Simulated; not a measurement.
# Ir3Rh2: one candidate of a structure search, part 2 of 3

The task: take a trial cell of Ir3Rh2 to zero force and stress.

DFT PBE, scalar-relativistic, plane waves, PAW.

### 3 Rough relaxation on the coarse mesh

Edit input.yaml of step 2 so:

```diff
@@ -29 +29,6 @@
   eigenvalues: true
+relax:
+  adjacent_minimum: "off"
+  f_tol: 0.04
+  max_steps: 70
+  cell: { stress_tol: 0.4 }
```

Started as:

```console
dft run input.yaml --threads 1 --pin off --max-ram 2560MiB --backend cpu --events-out ev --progress --plain --runs-dir out
```

Standard output:

```text
Warning: RAYON_NUM_THREADS=1 ignored (pool sized by the plan → 1); use --threads N
Engine: dft, aarch64-unknown-linux-gnu
Pseudopotentials: kind: paw
Pseudopotential: Ir, paw, valence charge 17, recommended cutoff 420 eV (normal), Ir.paw
Pseudopotential: Rh, paw, valence charge 17, recommended cutoff 420 eV (normal), Rh.paw
Functional definition: PBE
  parameter kappa = 0.804
  parameter beta = 0.06672455060314922
  exchange = pbe_x(kappa = kappa, mu = beta*pi^2/3)
  correlation = pbe_c(beta = beta)
Crystal: 10 atoms, lattice volume = 139.552 Å³
Basis set: ecut = 420 eV, 2731 PW (Γ), exchange–correlation on 40×40×300 points (8 copies of the dense FFT grid, shifted against one another)
Bands: 102, of which v1, the nominal top of the filled ones, is band 85 counted from 1 (84 counted from 0)
Symmetry: 24 space group operations
Space group: P63/mmc (ITA 194), of the structure as read, at distance tolerance 5.2e-5 Å
k-points: 7 of 36
Non-local potential: Ir, projectors of the file, l = 0: 3, l = 1: 2, l = 2: 2, l = 3: 1
Non-local potential: Rh, projectors of the file, l = 0: 3, l = 1: 2, l = 2: 2, l = 3: 1
PAW form: soft (Blöchl's): semilocal exchange-correlation on the pseudo side does not see the compensation charge
PAW one-centre angular grid: Ir, 590 points (default); XC on 64 Gauss nodes
PAW one-centre angular grid: Rh, 590 points (default); XC on 64 Gauss nodes
Initial density: superposition of atomic densities (neutral atoms: chi_scale 0, normalization atom), corrected by the library's trained network
Initial wavefunctions: pseudopotential atomic-orbital guess
Functional: x = pbe(κ = 0.804, μ = 0.2195149727645171), c = pbe(β = 0.06672455060314922)
SCF iter   1: F=—  HF=-97222.575092 eV  |F-HF|=—  |Δ(HF+E_count)|=         —  Δρ=1.32e-2  dr2=4.48e-1  ethr=1.77e-3  ⟨swp⟩=5.4  Hψ=2333  notcnv=0  defer=10
preconditioner: auto → Kerker (q_TF=auto, 2.820 Å⁻¹)  [metal: Δε(μ)=0.010 eV  Ē_g=6.755 eV  σ=0.100 eV  W_gap=0.06  n_scr=60 (ndim 8)  ℏωp=29.8 eV  f_vac=0.000  D(μ)=16.88/eV (n_scr^D=224)]
SCF iter   2: F=—  HF=-97222.572422 eV  |F-HF|=—  |Δ(HF+E_count)|=   2.67e-3  Δρ=6.83e-3  dr2=1.41e-1  ethr=2.64e-4  ⟨swp⟩=1.0  Hψ=826  notcnv=0  defer=10
SCF iter   3: F=—  HF=-97222.571915 eV  |F-HF|=—  |Δ(HF+E_count)|=   5.07e-4  Δρ=9.13e-4  dr2=7.71e-3  ethr=8.29e-5  ⟨swp⟩=1.1  Hψ=675  notcnv=0  defer=10
SCF iter   4: F=—  HF=-97222.571891 eV  |F-HF|=—  |Δ(HF+E_count)|=   2.48e-5  Δρ=2.68e-4  dr2=9.04e-4  ethr=4.54e-6  ⟨swp⟩=1.0  Hψ=672  notcnv=0  defer=10
SCF iter   5: F=—  HF=-97222.571858 eV  |F-HF|=—  |Δ(HF+E_count)|=   3.27e-5  Δρ=9.35e-5  dr2=8.69e-5  ethr=5.32e-7  ⟨swp⟩=1.1  Hψ=684  notcnv=0  defer=10
SCF iter   6: F=—  HF=-97222.571832 eV  |F-HF|=—  |Δ(HF+E_count)|=   2.57e-5  Δρ=2.87e-5  dr2=1.25e-6  ethr=5.11e-8  ⟨swp⟩=1.3  Hψ=685  notcnv=0  defer=10
SCF iter   7: F=—  HF=-97222.571832 eV  |F-HF|=—  |Δ(HF+E_count)|=   1.05e-7  Δρ=8.21e-6  dr2=1.32e-7  ethr=5.88e-11  ⟨swp⟩=8.7  Hψ=2614  notcnv=0
SCF iter   8: F=-97222.571832 eV  HF=-97222.571832 eV  |F-HF|=3.22e-9  |Δ(HF+E_count)|=   4.73e-9  Δρ=3.05e-6  dr2=6.10e-9  ethr=5.88e-11  ⟨swp⟩=3.0  Hψ=1751  notcnv=0
SCF 1 converged in 8 iterations: F = -97222.571832 eV  dr2 = 6.10e-9
relax step   1: F+E_penalty+E_count = -97222.57183230 eV  Δ(F+E_penalty+E_count) = +0.000e0 eV  max|allowed force component| = 1.261e-1 eV/Å  Δτ_max = 0.0000 Å  P = +10.986 GPa  Ω = 139.552 Å³  (8 SCF iters, dr2 threshold 1.00e-7 eV, accepted)
Crystal: 10 atoms, lattice volume = 151.502 Å³
Basis set: ecut = 420 eV, 3015 PW (Γ), exchange–correlation on 40×40×300 points (8 copies of the dense FFT grid, shifted against one another)
Initial density: handed on by an earlier stage of this run
Initial wavefunctions: those handed on with the density
SCF iter   1: F=—  HF=-97222.497726 eV  |F-HF|=—  |Δ(HF+E_count)|=         —  Δρ=2.28e-2  dr2=5.36e0  ethr=3.10e-3  ⟨swp⟩=5.3  Hψ=2008  notcnv=0  defer=9
preconditioner: auto → Kerker (q_TF=auto, 2.781 Å⁻¹)  [metal: Δε(μ)=0.036 eV  Ē_g=6.068 eV  σ=0.100 eV  W_gap=0.19  n_scr=60 (ndim 8)  ℏωp=28.6 eV  f_vac=0.000  D(μ)=19.95/eV (n_scr^D=286)]
SCF iter   2: F=—  HF=-97222.424089 eV  |F-HF|=—  |Δ(HF+E_count)|=   7.36e-2  Δρ=9.78e-3  dr2=1.41e0  ethr=3.10e-3  ⟨swp⟩=1.0  Hψ=826  notcnv=0  defer=9
SCF iter   3: F=—  HF=-97222.400711 eV  |F-HF|=—  |Δ(HF+E_count)|=   2.34e-2  Δρ=1.81e-3  dr2=7.45e-2  ethr=8.32e-4  ⟨swp⟩=1.0  Hψ=673  notcnv=0  defer=9
SCF iter   4: F=—  HF=-97222.398006 eV  |F-HF|=—  |Δ(HF+E_count)|=   2.71e-3  Δρ=5.51e-4  dr2=4.97e-3  ethr=4.38e-5  ⟨swp⟩=1.1  Hψ=685  notcnv=0  defer=9
SCF iter   5: F=—  HF=-97222.397840 eV  |F-HF|=—  |Δ(HF+E_count)|=   1.65e-4  Δρ=1.48e-4  dr2=4.35e-5  ethr=2.93e-6  ⟨swp⟩=1.3  Hψ=686  notcnv=0  defer=9
SCF iter   6: F=—  HF=-97222.397915 eV  |F-HF|=—  |Δ(HF+E_count)|=   7.53e-5  Δρ=4.86e-5  dr2=5.25e-6  ethr=2.56e-8  ⟨swp⟩=2.1  Hψ=983  notcnv=0  defer=9
SCF iter   7: F=-97222.397915 eV  HF=-97222.397915 eV  |F-HF|=3.56e-8  |Δ(HF+E_count)|=   1.01e-7  Δρ=9.17e-6  dr2=1.24e-7  ethr=5.88e-10  ⟨swp⟩=8.0  Hψ=2367  notcnv=0
SCF 2 converged in 7 iterations: F = -97222.397915 eV  dr2 = 1.24e-7
relax step   2: F+E_penalty+E_count = -97222.39791532 eV  Δ(F+E_penalty+E_count) = +1.739e-1 eV  max|allowed force component| = 2.235e-1 eV/Å  Δτ_max = 0.0110 Å  P = -13.373 GPa  Ω = 151.502 Å³  energy of the carried Pulay correction = -7.085e-3 eV  (7 SCF iters, dr2 threshold 1.00e-6 eV, rejected (line search))
Crystal: 10 atoms, lattice volume = 144.730 Å³
Basis set: ecut = 420 eV, 2815 PW (Γ), exchange–correlation on 40×40×300 points (8 copies of the dense FFT grid, shifted against one another)
iter 1 solved again at ethr=7.26e-4 eV; its pass at ethr=3.10e-3 eV (dr2=1.23e0 eV) is discarded
SCF iter   1: F=—  HF=-97222.750863 eV  |F-HF|=—  |Δ(HF+E_count)|=         —  Δρ=1.12e-2  dr2=1.24e0  ethr=7.26e-4  ⟨swp⟩=1.7  Hψ=2824  notcnv=0
preconditioner: auto → Kerker (q_TF=auto, 2.802 Å⁻¹)  [metal: Δε(μ)=0.009 eV  Ē_g=6.459 eV  σ=0.100 eV  W_gap=0.05  n_scr=60 (ndim 8)  ℏωp=29.3 eV  f_vac=0.000  D(μ)=17.95/eV (n_scr^D=248)]
SCF iter   2: F=—  HF=-97222.732730 eV  |F-HF|=—  |Δ(HF+E_count)|=   1.81e-2  Δρ=5.14e-3  dr2=3.59e-1  ethr=7.26e-4  ⟨swp⟩=1.0  Hψ=714  notcnv=0
SCF iter   3: F=—  HF=-97222.726364 eV  |F-HF|=—  |Δ(HF+E_count)|=   6.37e-3  Δρ=8.70e-4  dr2=1.64e-2  ethr=2.11e-4  ⟨swp⟩=1.0  Hψ=714  notcnv=0
SCF iter   4: F=—  HF=-97222.725730 eV  |F-HF|=—  |Δ(HF+E_count)|=   6.34e-4  Δρ=2.73e-4  dr2=1.04e-3  ethr=9.68e-6  ⟨swp⟩=1.0  Hψ=714  notcnv=0
SCF iter   5: F=—  HF=-97222.725708 eV  |F-HF|=—  |Δ(HF+E_count)|=   2.22e-5  Δρ=9.68e-5  dr2=1.10e-5  ethr=6.12e-7  ⟨swp⟩=1.1  Hψ=715  notcnv=0
SCF iter   6: F=—  HF=-97222.725781 eV  |F-HF|=—  |Δ(HF+E_count)|=   7.37e-5  Δρ=2.91e-5  dr2=1.54e-6  ethr=6.46e-9  ⟨swp⟩=2.0  Hψ=943  notcnv=0
SCF iter   7: F=—  HF=-97222.725781 eV  |F-HF|=—  |Δ(HF+E_count)|=   1.91e-8  Δρ=8.90e-6  dr2=6.57e-8  ethr=9.06e-10  ⟨swp⟩=1.0  Hψ=714  notcnv=0
SCF iter   8: F=-97222.725781 eV  HF=-97222.725781 eV  |F-HF|=1.37e-9  |Δ(HF+E_count)|=   4.82e-9  Δρ=2.94e-6  dr2=4.02e-9  ethr=3.76e-12  ⟨swp⟩=4.6  Hψ=2370  notcnv=0
SCF 3 converged in 8 iterations: F = -97222.725781 eV  dr2 = 4.02e-9
relax step   3: F+E_penalty+E_count = -97222.72578139 eV  Δ(F+E_penalty+E_count) = -1.539e-1 eV  max|allowed force component| = 4.872e-2 eV/Å  Δτ_max = 0.0064 Å  P = -1.036 GPa  Ω = 144.730 Å³  energy of the carried Pulay correction = -3.143e-3 eV  (8 SCF iters, accepted)
[... 11 lines left out ...]
relax step   4: F+E_penalty+E_count = -97222.72785998 eV  Δ(F+E_penalty+E_count) = -2.079e-3 eV  max|allowed force component| = 2.292e-2 eV/Å  Δτ_max = 0.0016 Å  P = -0.082 GPa  Ω = 144.288 Å³  energy of the carried Pulay correction = -2.879e-3 eV  (6 SCF iters, dr2 threshold 1.00e-6 eV, accepted)
Initial wavefunctions: pseudopotential atomic-orbital guess (no wavefunctions were taken with the density)
iter 1 solved again at ethr=8.25e-8 eV; its pass at ethr=3.10e-3 eV (dr2=1.40e-4 eV) is discarded
SCF iter   1: F=—  HF=-97222.729878 eV  |F-HF|=—  |Δ(HF+E_count)|=         —  Δρ=3.52e-4  dr2=5.47e-6  ethr=8.25e-8  ⟨swp⟩=3.3  Hψ=4027  notcnv=0
preconditioner: auto → Kerker (q_TF=auto, 2.804 Å⁻¹)  [metal: Δε(μ)=0.022 eV  Ē_g=6.470 eV  σ=0.100 eV  W_gap=0.12  n_scr=60 (ndim 8)  ℏωp=29.3 eV  f_vac=0.000  D(μ)=18.47/eV (n_scr^D=272)]
SCF iter   2: F=—  HF=-97222.730190 eV  |F-HF|=—  |Δ(HF+E_count)|=   3.12e-4  Δρ=1.79e-4  dr2=1.39e-6  ethr=3.22e-9  ⟨swp⟩=1.6  Hψ=747  notcnv=0
iter 3 did not close the SCF: its close was put off for the readings that it lacked (scf_convergence_deferred on its scf_iter line)
SCF iter   3: F=-97222.730278 eV  HF=-97222.730277 eV  |F-HF|=1.50e-8  |Δ(HF+E_count)|=   8.80e-5  Δρ=3.24e-6  dr2=3.94e-9  ethr=8.19e-10  ⟨swp⟩=3.0  Hψ=1304  notcnv=0
iter 4 did not close the SCF: its close was put off for the readings that it lacked (scf_convergence_deferred on its scf_iter line)
SCF iter   4: F=-97222.730278 eV  HF=-97222.730278 eV  |F-HF|=4.37e-11  |Δ(HF+E_count)|=   1.71e-8  Δρ=5.01e-7  dr2=2.01e-10  ethr=2.32e-12  ⟨swp⟩=2.3  Hψ=986  notcnv=0
iter 5 did not close the SCF: its close was put off for the readings that it lacked (scf_convergence_deferred on its scf_iter line)
SCF iter   5: F=-97222.730278 eV  HF=-97222.730278 eV  |F-HF|=8.73e-11  |Δ(HF+E_count)|=  5.82e-11  Δρ=1.52e-7  dr2=1.15e-10  ethr=1.00e-12  ⟨swp⟩=1.0  Hψ=714  notcnv=0
iter 6 did not close the SCF: its close was put off for the readings that it lacked (scf_convergence_deferred on its scf_iter line)
SCF iter   6: F=-97222.730278 eV  HF=-97222.730278 eV  |F-HF|=4.37e-11  |Δ(HF+E_count)|=  1.46e-11  Δρ=5.14e-8  dr2=2.66e-11  ethr=1.00e-12  ⟨swp⟩=1.0  Hψ=714  notcnv=0
SCF iter   7: F=-97222.730278 eV  HF=-97222.730278 eV  |F-HF|=0.00e0  |Δ(HF+E_count)|=    0.00e0  Δρ=1.91e-8  dr2=2.38e-12  ethr=1.00e-12  ⟨swp⟩=1.0  Hψ=1456  notcnv=0
SCF 5 converged in 7 iterations: F = -97222.730278 eV  dr2 = 2.38e-12
relax step   5: F+E_penalty+E_count = -97222.73027751 eV  Δ(F+E_penalty+E_count) = -2.418e-3 eV  max|allowed force component| = 2.300e-2 eV/Å  Δτ_max = 0.0000 Å  P = -0.101 GPa  Ω = 144.288 Å³  stress off target by 1.03e-1 GPa  SCF on the basis re-selected at this cell (its energy is not comparable with the rows above)  (7 SCF iters)
basis re-selected at this cell: Δ(F+E_penalty+E_count) = -2.418e-3 eV, ΔP = -0.019 GPa vs the last step (what re-selecting the basis moved, of the pressure what is left beyond the Pulay correction that the steps carried, after the strain that the cell walked since its last selection, with what the two solves' SCF thresholds leave and, on support functions, any second-order correction that the steps lacked; it is no measure of the basis error at this ecutwfc). This SCF's stress stands 1.03e-1 GPa from its target on what of the cell is left free (relax.cell.stress_tol is 4.00e-1 GPa) and its largest allowed force component is 2.30e-2 eV/Å (relax.f_tol is 4.00e-2 eV/Å): within both
SCF converged after 7 iterations
Free energy (F): -97222.730278 eV
Harris-Foulkes:  -97222.730278 eV  (|F-HF|=0.00e0)
Internal energy: -97222.637936 eV  (E = F + TS)
E sigma→0 (E₀):  -97222.684107 eV
Entropy (-TS):   -0.092342 eV (-9.234 meV/atom)
Fermi energy:    23.568736 eV
--- Per-component energies (eV) ---
  E_band       = -966.527868
  E_kinetic    = 6025.230553
  E_local      = -13021.136993  (includes V_loc(G=0)·N_el)
  E_nonlocal   = 1854.923141
  E_hartree    = 4780.813771
  E_xc         = -2493.072540
  E_vxc        = -2911.713745  (∫ρ·V_xc dr)
  E_paw        = -69687.958734  (= ΣΔE_a)
  E_vpaw       = -2475.462203  (= ΣTr[D̂ρ^β])
  E_aug_tail   = 0.003878  (compensation charges beyond the density's cutoff)
  E_ewald      = -24681.441010
  E_smearing   = -0.092342  (= −TS)
  E_closure    = -0.000000  (closes the sum)
  Σ components = -97222.730278   (vs F -97222.730278, Δ=0.00e0)
--- Forces (eV/Å), atoms counted from 1 ---
  atom   1  Ir     0.00000000     0.00000000     0.00000000
  atom   2  Ir    -0.00000000     0.00000000    -0.00344011
  atom   3  Ir     0.00000000     0.00000000     0.00344011
  atom   4  Ir     0.00000000    -0.00000000    -0.00344011
  atom   5  Ir    -0.00000000    -0.00000000     0.00344011
  atom   6  Ir     0.00000000    -0.00000000     0.00000000
  atom   7  Rh    -0.00000000     0.00000000     0.02299983
  atom   8  Rh    -0.00000000     0.00000000    -0.02299983
  atom   9  Rh     0.00000000    -0.00000000     0.02299983
  atom  10  Rh     0.00000000    -0.00000000    -0.02299983
  max |Σ_I F_I| component: 1.39e-17 eV/Å
--- Stress (GPa, compression-positive) ---
       -0.102935       0.000000       0.000000
        0.000000      -0.102935       0.000000
        0.000000       0.000000      -0.098572
  P = ⅓ Tr σ = -0.1015 GPa (-1.015 kbar)
--- Band table (eV; the first three rows and the last of 7) ---
  k-point 0: bands = ["-69.2782", "-69.2782", "-69.1459", "-69.1459", "-69.1414", "-69.1414", "-55.2031", "-55.2031", "-55.1545", "-55.1545", "-26.4846", "-26.4844", "-26.1353", "-26.1343", "-25.9103", "-25.9097", "-25.8591", "-25.8591", "-25.8591", "-25.8591", "-25.7154", "-25.7154", "-25.7154", "-25.7154", "-25.7021", "-25.7021", "-25.7021", "-25.7021", "-23.3050", "-23.3048", "-22.9877", "-22.9876", "-22.8088", "-22.8088", "-22.8088", "-22.8088", "-22.7610", "-22.7610", "-22.7610", "-22.7610", "13.2126", "13.2713", "14.6016", "14.8355", "15.5987", "15.6990", "16.7894", "16.9064", "17.5321", "17.6098", "19.6787", "19.7951", "19.7951", "19.7969", "19.7969", "19.8186", "19.8424", "19.8945", "19.8945", "19.9502", "19.9502", "20.1232", "20.2709", "20.2709", "20.3532", "20.3532", "20.4582", "20.5249", "20.5708", "20.5708", "20.5777", "20.7072", "20.7072", "20.9694", "20.9694", "21.0662", "21.0662", "21.3778", "21.3778", "21.8187", "21.8187", "21.9610", "21.9610", "22.0996", "22.4852", "22.7686", "22.7686", "22.8005", "22.8005", "23.4296", "23.4296", "23.5840", "23.5840", "23.7033", "23.7432", "23.7432", "23.8724", "23.8724", "23.9105", "23.9105", "31.3624", "33.2705"]
  k-point 1: bands = ["-69.2685", "-69.2685", "-69.1372", "-69.1372", "-69.1336", "-69.1336", "-55.1869", "-55.1869", "-55.1440", "-55.1440", "-26.4421", "-26.4420", "-26.1542", "-26.1538", "-25.9514", "-25.9514", "-25.9486", "-25.9481", "-25.8952", "-25.8952", "-25.8314", "-25.8313", "-25.8147", "-25.8147", "-25.7468", "-25.7468", "-25.7288", "-25.7288", "-23.2786", "-23.2786", "-23.0131", "-23.0130", "-22.8970", "-22.8970", "-22.8642", "-22.8642", "-22.8396", "-22.8396", "-22.7827", "-22.7827", "14.1799", "14.2250", "15.5048", "15.7122", "16.4701", "16.5638", "17.4080", "17.6708", "18.0411", "18.1521", "18.8325", "18.9258", "19.1430", "19.1880", "19.2579", "19.2751", "19.6633", "19.7005", "19.7156", "19.8089", "20.1298", "20.1912", "20.2244", "20.3412", "20.3966", "20.4255", "20.4324", "20.4404", "20.4501", "20.6729", "20.8352", "20.9195", "20.9269", "20.9732", "21.0957", "21.1840", "21.2438", "21.2966", "21.3107", "21.5203", "21.5811", "21.6977", "21.7934", "21.8499", "22.0428", "22.0675", "22.6861", "22.7014", "23.0299", "23.0781", "23.4454", "23.5725", "23.8929", "24.1052", "24.1369", "24.2998", "24.4368", "25.9203", "26.2290", "27.5966", "31.2361", "33.3236"]
  k-point 2: bands = ["-69.2491", "-69.2491", "-69.1197", "-69.1197", "-69.1182", "-69.1182", "-55.1525", "-55.1525", "-55.1246", "-55.1246", "-26.3699", "-26.3699", "-26.3162", "-26.3162", "-26.0980", "-26.0978", "-26.0931", "-26.0929", "-25.9925", "-25.9925", "-25.9659", "-25.9659", "-25.9270", "-25.9270", "-25.8092", "-25.8091", "-25.7826", "-25.7826", "-23.2403", "-23.2403", "-23.1644", "-23.1644", "-23.0448", "-23.0448", "-22.9773", "-22.9773", "-22.8989", "-22.8989", "-22.8276", "-22.8276", "15.8770", "15.8969", "16.4585", "16.4780", "16.9265", "16.9453", "17.5112", "17.6844", "17.7458", "17.8379", "18.1692", "18.4010", "18.5256", "18.6021", "18.7608", "19.0885", "19.1965", "19.2707", "19.4428", "19.7250", "20.0539", "20.1463", "20.1899", "20.4701", "20.6048", "20.6332", "20.7538", "20.9127", "21.0666", "21.0781", "21.1932", "21.5834", "21.6888", "21.7943", "21.8109", "22.0476", "22.1064", "22.8866", "22.9613", "22.9893", "23.0679", "23.0938", "23.1398", "23.2108", "23.2280", "23.3347", "23.3607", "23.4318", "23.8027", "23.8103", "23.8221", "23.8620", "24.1521", "24.3085", "24.4344", "25.6574", "25.7494", "28.1450", "28.6243", "31.1630", "31.6149", "32.6047"]
  k-point 6: bands = ["-69.2344", "-69.2344", "-69.1066", "-69.1066", "-69.1066", "-69.1066", "-55.1183", "-55.1183", "-55.1183", "-55.1183", "-26.3095", "-26.3095", "-26.3063", "-26.3063", "-26.2451", "-26.2451", "-26.0768", "-26.0768", "-26.0709", "-26.0709", "-26.0509", "-26.0509", "-26.0267", "-26.0266", "-25.9570", "-25.9570", "-25.9441", "-25.9441", "-23.1792", "-23.1792", "-23.1792", "-23.1792", "-23.1337", "-23.1337", "-23.0355", "-23.0355", "-22.9929", "-22.9929", "-22.9929", "-22.9929", "17.2549", "17.3200", "17.6399", "17.6399", "17.8244", "17.8244", "18.0330", "18.0913", "18.0913", "18.2945", "18.6356", "18.6610", "18.6610", "18.6818", "18.6818", "18.7387", "18.9198", "19.0329", "19.6191", "19.6432", "19.6562", "19.6562", "20.0407", "20.0407", "20.0633", "20.0633", "20.3352", "20.3352", "20.3401", "20.3401", "21.3474", "21.4117", "21.5098", "21.7206", "21.8510", "21.9807", "22.0311", "23.1422", "23.2785", "23.5877", "23.5877", "23.6306", "23.6306", "23.8200", "23.8200", "23.8503", "23.8503", "23.9084", "23.9084", "24.0327", "28.2528", "28.2528", "28.6363", "28.6363", "29.1660", "29.1660", "29.4762", "30.3330", "30.3330", "30.4048", "30.4220", "30.4220"]
--- Relaxed structure (4 steps of the walk, 3 accepted, 1 SCFs on fresh bases) ---
  F+E_penalty+E_count = -97222.73027751 eV   max|allowed force component| = 2.300e-2 eV/Å   (the final SCF, on the basis selected at the relaxed cell)
  cell:  # Å, volume = 144.2882 Å³
    - [2.7587448507798253, 0.0, 0.0]
    - [-1.3793724253899127, 2.389143123334839, 0.0]
    - [0.0, 0.0, 21.891579367616007]
  atoms:
    - { symbol: Ir, position: [0.3333333333333333, 0.6666666666666666, 0.25] }
    - { symbol: Ir, position: [0.3333333333333333, 0.6666666666666666, 0.6500149224410142] }
    - { symbol: Ir, position: [0.3333333333333333, 0.6666666666666666, 0.8499850775589859] }
    - { symbol: Ir, position: [0.6666666666666666, 0.3333333333333333, 0.15001492244101422] }
    - { symbol: Ir, position: [0.6666666666666666, 0.3333333333333333, 0.3499850775589858] }
    - { symbol: Ir, position: [0.6666666666666666, 0.3333333333333333, 0.75] }
    - { symbol: Rh, position: [0.3333333333333333, 0.6666666666666666, 0.050369329532269067] }
    - { symbol: Rh, position: [0.3333333333333333, 0.6666666666666666, 0.4496306704677309] }
    - { symbol: Rh, position: [0.6666666666666666, 0.3333333333333333, 0.5503693295322691] }
    - { symbol: Rh, position: [0.6666666666666666, 0.3333333333333333, 0.9496306704677308] }
```

It took 30 s on 1 thread of Arm Neoverse V2, shared host; peak memory 0.45 GiB.

Relaxation path:

```csv
step,E - E(step 1) (eV/cell),largest force component (eV/Å),pressure (GPa),volume (Å³)
1,0.0000,0.1261,10.99,139.55
2,0.1739,0.2235,-13.37,151.50
3,-0.1539,0.0487,-1.04,144.73
4,-0.1560,0.0229,-0.08,144.29
5,-0.1584,0.0230,-0.10,144.29
```

Step 1 is the start. Step 5 repeats the geometry before it on a plane-wave basis chosen anew for that cell, so its energy need not be comparable with the rows above. Step 2 was tried and not accepted.

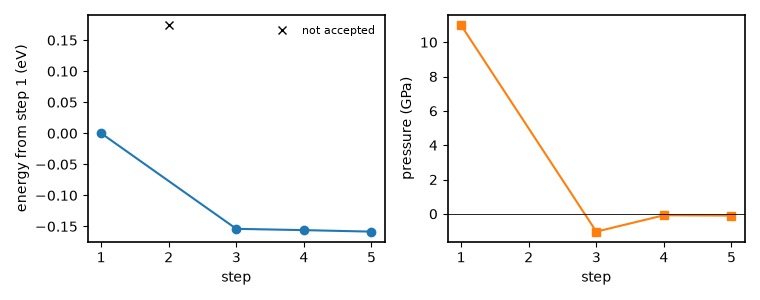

Energy and pressure along the relaxation.

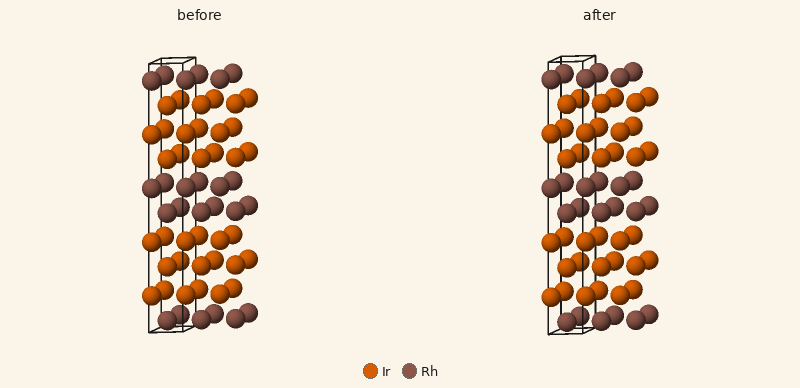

Before and after, at one scale.

|  | before | after | change |
| --- | --- | --- | --- |
| a (Å) | 2.731 | 2.759 | +1.0 % |
| b (Å) | 2.731 | 2.759 | +1.0 % |
| c (Å) | 21.605 | 21.892 | +1.3 % |
| volume (Å³/atom) | 13.96 | 14.43 | +3.4 % |
| shortest distance (Å) | 2.675 | 2.701 | +1.0 % |
| space group (0.01 Å) | P6_3/mmc | P6_3/mmc | same |

Forces and stress were held to the start's 24 operations: a distortion of lower symmetry was not tested.

(Continued in part 3 of 3.)
